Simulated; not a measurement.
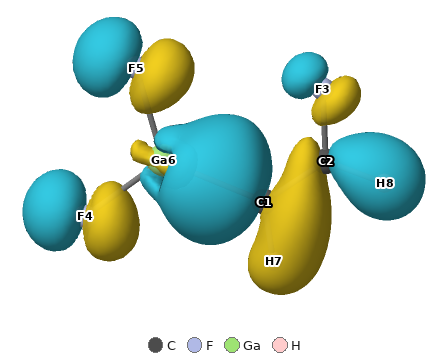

Figure. C2H2F3Ga. The HOMO−1 at ±0.1 Å⁻³ᐟ² (yellow and cyan are the two phases), seen at a tilt.

Geometry: PBE0-D3(BJ)/def2-SVP.

Level of theory: isolated molecule in a Gaussian basis; Kohn-Sham density functional theory, functional PBE0.

The calculation's input:

```
crystal:
  periodic: [false, false, false]
  atoms:
    - symbol: C
      position_ang: [-2.249836, -0.651246, -2.252544]
    - symbol: C
      position_ang: [-3.213596, -1.263506, -1.565900]
    - symbol: F
      position_ang: [-3.020134, -1.791314, -0.368705]
    - symbol: F
      position_ang: [0.752688, 0.362036, -2.564432]
    - symbol: F
      position_ang: [0.177055, -1.006479, -0.082593]
    - symbol: Ga
      position_ang: [-0.458051, -0.450603, -1.605309]
    - symbol: H
      position_ang: [-2.517593, -0.250576, -3.233168]
    - symbol: H
      position_ang: [-4.247759, -1.395770, -1.905738]
basis:
  gaussian: {orbitals: def2-SVPD}
output: {forces: true, orbitals: {seedname: orbitals}}
hamiltonian: {xc: pbe0}
```

Run with:

```sh
dft run input.yaml --threads 2 --pin off --max-ram 4350MiB --events-out events.jsonl --progress --plain --runs-dir runs
```

### Where does this orbital lie, and at what energy?

Its weight (Hirshfeld) is mainly on C1 (about 30 %), F4 (about 15 %), F5 (about 15 %), Ga6 (about 15 %) and C2 (about 10 %); it is symmetric in the molecular plane (an in-plane orbital: σ, lone-pair or in-plane π type). Its energy is −10.17 eV.

Run time: the run behind this (8 atoms in its input) took 6.6 s (wall time) on 2 threads of Intel Xeon Platinum 8259CL (Skylake/Cascade Lake). The host was shared, and the program was a development build.
